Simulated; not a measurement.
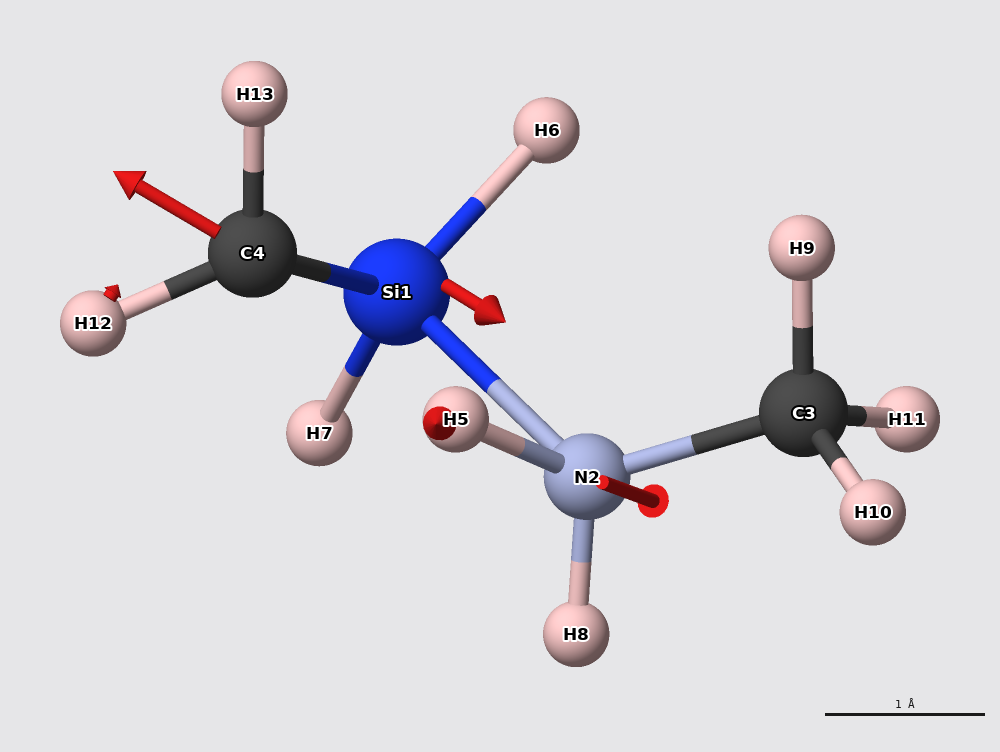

Arrows show the forces on the atoms, 4 Å of arrow for 1 eV/Å; forces under a tenth of the largest aren't drawn. Level of theory: PBE0-D4/def2-SVP.

On which atom is the force largest, and how large is it?

Answer. On N2: 0.25 eV/Å.

Along which bond is the force strongest?

Answer. N2–H5, now 1.186 Å: the forces push its atoms apart, so a first step downhill lengthens it.

List the force components in the frame of the picture (x right, y up, z towards the viewer), in eV/Å.

| atom | Fx | Fy | Fz |
| --- | --- | --- | --- |
| Si1 | 0.09 | −0.06 | 0.08 |
| N2 | 0.10 | −0.04 | −0.23 |
| C3 | −0.01 | 0.00 | 0.01 |
| C4 | −0.17 | 0.10 | −0.02 |
| H5 | −0.02 | −0.01 | 0.18 |
| H6 | −0.01 | 0.01 | −0.01 |
| H7 | 0.02 | −0.01 | 0.00 |
| H8 | 0.00 | 0.01 | 0.01 |
| H9 | 0.00 | −0.01 | −0.01 |
| H10 | −0.01 | 0.00 | −0.01 |
| H11 | 0.00 | 0.00 | 0.00 |
| H12 | 0.01 | 0.02 | 0.00 |
| H13 | 0.00 | −0.02 | 0.00 |

A run of the PBE0-D4/def2-SVP calculation behind this (13 atoms in its input) took 71 s of wall time on 4 threads of Arm Neoverse V2. Command: `dft run in.yaml --threads 4 --pin off --events-out ev --progress --plain --max-ram 9574MiB`. The host was shared with other jobs. The program was a development build.
